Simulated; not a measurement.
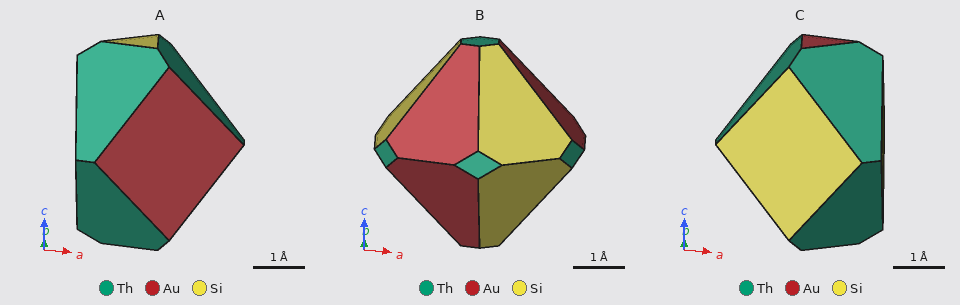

Computed Voronoi cells of the 3 sites of this structure, drawn to one scale and in one orientation; each face has the colour of the neighbour behind it.

ThSiAu, space group P-6m2 (No. 187), a = 4.269 Å, b = 4.269 Å, c = 4.104 Å, α = 90.00°, β = 90.00°, γ = 120.00°

```
site  Wyckoff       x       y       z
  Th       1a  0.0000  0.0000  0.0000
  Au       1f  0.6667  0.3333  0.5000
  Si       1d  0.3333  0.6667  0.5000
```

Source: the geometry relaxed at fixed volume with DFT PBEsol, scalar-relativistic, plane waves, PAW.

**Which cell belongs to which site?**

A is Si (11 faces above 1 % of the solid angle, 19.9 Å³, facing Au 50 %, Th 48 %); B is Th (12 faces above 1 % of the solid angle, 24.9 Å³, facing Au 48 %, Si 48 %, Th 5 %); C is Au (11 faces above 1 % of the solid angle, 19.9 Å³, facing Si 50 %, Th 48 %).

The PBEsol fixed-volume relaxation behind this (3 atoms in its input) took 12 s of wall time on 4 threads (processor not recorded). The program was a development build.
